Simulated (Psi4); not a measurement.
# C4H8O (ethyl vinyl ether) at wB97X/cc-pVDZ

What is the vertical singlet–triplet gap of C4H8O (ethyl vinyl ether) at wB97X/cc-pVDZ? 

The calculation is run with Psi4 1.11.

2 further runs of the same task are left out: 2 set aside as unsound or not needed.

### 1 The structure to begin with

C4H8O: 13 atoms, total charge 0, spin state singlet. As SMILES, `C=COCC`. The shape is that of a PBE0-D4/def2-TZVP optimisation. This is one conformer, not always the lowest.

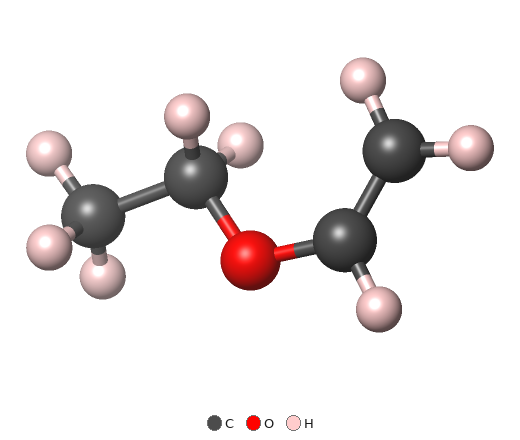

Viewed from a chosen angle; carbon dark grey, oxygen red, hydrogen pink.

### 2 A single-point energy at wB97X/cc-pVDZ

c4h8o.xyz

```xyz
13
C4H8O
C     -1.483900    -0.016700     1.648800
C     -0.811000    -1.000500     1.057900
O      0.079700    -0.912700     0.056400
C      0.349000     0.382600    -0.445700
C      1.365300     0.257100    -1.549500
H     -2.168100    -0.264800     2.447900
H     -1.385600     1.024600     1.375300
H     -0.934800    -2.035500     1.359300
H     -0.583600     0.829500    -0.813200
H      0.723000     1.016100     0.368600
H      2.290500    -0.184700    -1.175100
H      0.984800    -0.372200    -2.356100
H      1.595100     1.242500    -1.959900
```

calc.py

```python
import psi4

psi4.set_memory('1600 MB')
psi4.set_num_threads(1)
psi4.set_output_file('psi4.out', False)

with open('c4h8o.xyz') as f:
    atoms = ''.join(f.readlines()[2:])
geom = psi4.geometry('0 1\n' + atoms + 'symmetry c1\nno_reorient\nno_com')

options = {'reference': 'rks', 'puream': True, 'e_convergence': 1e-09, 'd_convergence': 1e-08, 'scf_type': 'pk', 'dft_radial_points': 99, 'dft_spherical_points': 590}
psi4.set_options(options)

e, wfn = psi4.energy("wb97x/cc-pVDZ", molecule=geom, return_wfn=True)
print(f'wb97x/cc-pVDZ energy: {e:.10f} Eh')
for k, v in sorted(psi4.core.scalar_variables().items()):
    print(f'{k:45s} {v:18.10f}')
```

The run is started by

```sh
$ python calc.py
```

psi4.out, cut to the lines that bear on the results:

```text
[...]
  Running in c1 symmetry.
[...]
  Nuclear repulsion =  177.646947595350582
[...]
  Multiplicity = 1
[...]
  Nalpha       = 20
  Nbeta        = 20
[...]
    Number of basis functions: 110
[...]
   @RKS iter   1:  -232.20492492439962   -5.87509e-01   5.12570e-03 DIIS/ADIIS
[...]
   @RKS iter  12:  -232.37961571783279   -6.56541e-12   9.00271e-09 DIIS
[...]
    Orbital Energies [Eh]
    ---------------------
    Doubly Occupied:
       1A    -19.235841     2A    -10.321602     3A    -10.320567
       4A    -10.266110     5A    -10.247704     6A     -1.198088
       7A     -0.913775     8A     -0.861567     9A     -0.769377
      10A     -0.680918    11A     -0.620555    12A     -0.598602
      13A     -0.580565    14A     -0.506605    15A     -0.498713
      16A     -0.494843    17A     -0.471248    18A     -0.434474
      19A     -0.432899    20A     -0.324962
[...]
  @RKS Final Energy:  -232.37961571783279
   => Energetics <=
    Nuclear Repulsion Energy =            177.6469475953505821
    One-Electron Energy =                -665.3194841236092998
    Two-Electron Energy =                 278.2426818520375491
    DFT Exchange-Correlation Energy =     -22.9497610416116338
    Empirical Dispersion Energy =           0.0000000000000000
    VV10 Nonlocal Energy =                  0.0000000000000000
    Total Energy =                       -232.3796157178327917
[...]
 Multipole Moments:
 ------------------------------------------------------------------------------------
     Multipole            Electronic (a.u.)      Nuclear  (a.u.)        Total (a.u.)
 ------------------------------------------------------------------------------------
 L = 1.  Multiply by 2.5417464519 to convert [e a0] to [Debye]
 Dipole X            :          4.5045032           -4.3930463            0.1114569
 Dipole Y            :         16.0090644          -15.7057028            0.3033616
 Dipole Z            :         -7.6669169            7.4965435           -0.1703734
 Magnitude           :                                                    0.3653464
[...]
```

The script printed:

```text
wb97x/cc-pVDZ energy: -232.3796157178 Eh
CURRENT ENERGY                                   -232.3796157178
CURRENT REFERENCE ENERGY                         -232.3796157178
DD SOLVATION ENERGY                                 0.0000000000
DFT FUNCTIONAL TOTAL ENERGY                      -232.3796157178
DFT TOTAL ENERGY                                 -232.3796157178
DFT VV10 ENERGY                                     0.0000000000
DFT XC ENERGY                                     -22.9497610416
GRID ELECTRONS ALPHA                               19.9999989470
GRID ELECTRONS BETA                                19.9999989470
GRID ELECTRONS TOTAL                               39.9999978940
NUCLEAR REPULSION ENERGY                          177.6469475954
ONE-ELECTRON ENERGY                              -665.3194841236
PCM POLARIZATION ENERGY                             0.0000000000
PE ENERGY                                           0.0000000000
SCF ITERATION ENERGY                             -232.3796157178
SCF ITERATIONS                                     12.0000000000
SCF TOTAL ENERGY                                 -232.3796157178
TWO-ELECTRON ENERGY                               278.2426818520
XC GRID RADIAL POINTS                              99.0000000000
XC GRID SPHERICAL POINTS                          590.0000000000
XC GRID TOTAL POINTS                           710362.0000000000
```

Wall time 62 s (1 thread of Intel Xeon Platinum 8375C at 2.90GHz (Ice Lake), shared host); peak memory 0.74 GiB.

### 3 The triplet: energy and forces at U-wB97X/cc-pVDZ

c4h8o.json

```json
{
  "schema_name": "qcschema_input",
  "schema_version": 1,
  "molecule": {
    "schema_name": "qcschema_molecule",
    "schema_version": 2,
    "symbols": ["C", "C", "O", "C", "C", "H", "H", "H", "H", "H", "H", "H", "H"],
    "geometry": [-2.8041646, -0.03155843, 3.11578043, -1.53256789, -1.89067099, 1.99914127, 0.15061117, -1.72475303, 0.10658055, 0.65951442, 0.72300922, -0.84225093, 2.58004308, 0.48584859, -2.92813063, -4.09711521, -0.50039948, 4.62586058, -2.61840452, 1.93621339, 2.59894034, -1.76651598, -3.84653753, 2.56870472, -1.10284417, 1.56752782, -1.53672528, 1.36627199, 1.92015072, 0.69655305, 4.32841769, -0.34903242, -2.22061717, 1.86100229, -0.70335606, -4.45238372, 3.01430214, 2.34798471, -3.70367423],
    "molecular_charge": 0,
    "molecular_multiplicity": 3,
    "fix_symmetry": "c1",
    "fix_com": true,
    "fix_orientation": true
  },
  "driver": "gradient",
  "model": {
    "method": "wb97x",
    "basis": "cc-pVDZ"
  },
  "keywords": {
    "reference": "uks",
    "puream": true,
    "e_convergence": 1e-09,
    "d_convergence": 1e-08,
    "scf_type": "pk",
    "dft_radial_points": 99,
    "dft_spherical_points": 590,
    "maxiter": 200,
    "scf_properties": ["MAYER_INDICES", "QUADRUPOLE", "WIBERG_LOWDIN_INDICES"]
  }
}
```

The run is started by

```sh
$ psi4 --qcschema c4h8o.json -n 1 --memory 1600MB
```

stdout, cut to the lines that bear on the results:

```text
[...]
  Running in c1 symmetry.
[...]
  Nuclear repulsion =  177.646947632675449
[...]
  Multiplicity = 3
[...]
  Nalpha       = 21
  Nbeta        = 19
[...]
    Number of basis functions: 110
[...]
   @UKS iter   1:  -231.99091934617982   -3.73503e-01   5.25348e-03 DIIS/ADIIS
[...]
   @UKS iter  15:  -232.20997468631094   -2.13163e-12   4.02917e-09 DIIS
[...]
   @S^2 Observed:                2.007485629E+00
[...]
  @UKS Final Energy:  -232.20997468631094
   => Energetics <=
    Nuclear Repulsion Energy =            177.6469476326754489
    One-Electron Energy =                -665.1085561145396241
    Two-Electron Energy =                 278.2352980609828137
    DFT Exchange-Correlation Energy =     -22.9836642654295957
    Empirical Dispersion Energy =           0.0000000000000000
    VV10 Nonlocal Energy =                  0.0000000000000000
    Total Energy =                       -232.2099746863109431
[...]
  -Total Gradient:
     Atom            X                  Y                   Z
    ------   -----------------  -----------------  -----------------
       1        0.089193558825    -0.142737006346    -0.076376617331
       2       -0.081884627405     0.162836700524     0.065153519727
       3       -0.008023403906    -0.008204711958     0.010133633551
       4       -0.001759615460    -0.000857041628     0.002184607466
       5        0.001232889237    -0.001386970565    -0.001149190809
       6        0.004335226233    -0.001478005189    -0.004599988301
       7        0.001629674972    -0.006690701687    -0.000737663240
       8       -0.000581669832     0.003452294233     0.000104754015
       9        0.002722795499    -0.002599144257     0.003262676533
      10       -0.003073103484    -0.003450125199    -0.001987925282
      11       -0.004537813382     0.002566167177    -0.002163645822
      12        0.002129862343     0.003504891194     0.003851366142
[...]
```

It took 2.2 min on 1 thread of Intel Xeon Platinum 8375C at 2.90GHz (Ice Lake), shared host; peak memory 0.73 GiB.

### 4 What came out

At wB97X/cc-pVDZ:

| quantity | value |
| --- | --- |
| singlet: total energy | -232.37962 Eh |
| singlet: dipole moment | 0.93 D |
| singlet: HOMO energy | -8.84 eV |
| singlet: LUMO energy | 3.61 eV |
| singlet: HOMO–LUMO gap | 12.45 eV |
| triplet: total energy | -232.20997 Eh |
| triplet: dipole moment | 1.50 D |
| triplet: HOMO energy (highest over α and β) | -4.28 eV |
| triplet: LUMO energy (lowest over α and β) | -1.08 eV |
| triplet: ⟨S²⟩ | 2.007 |
| triplet: largest force on an atom | 9.953 eV/Å |
| vertical energy of the triplet above the singlet | 4.616 eV |

At this shape the triplet lies 4.62 eV (445 kJ/mol) above the singlet.
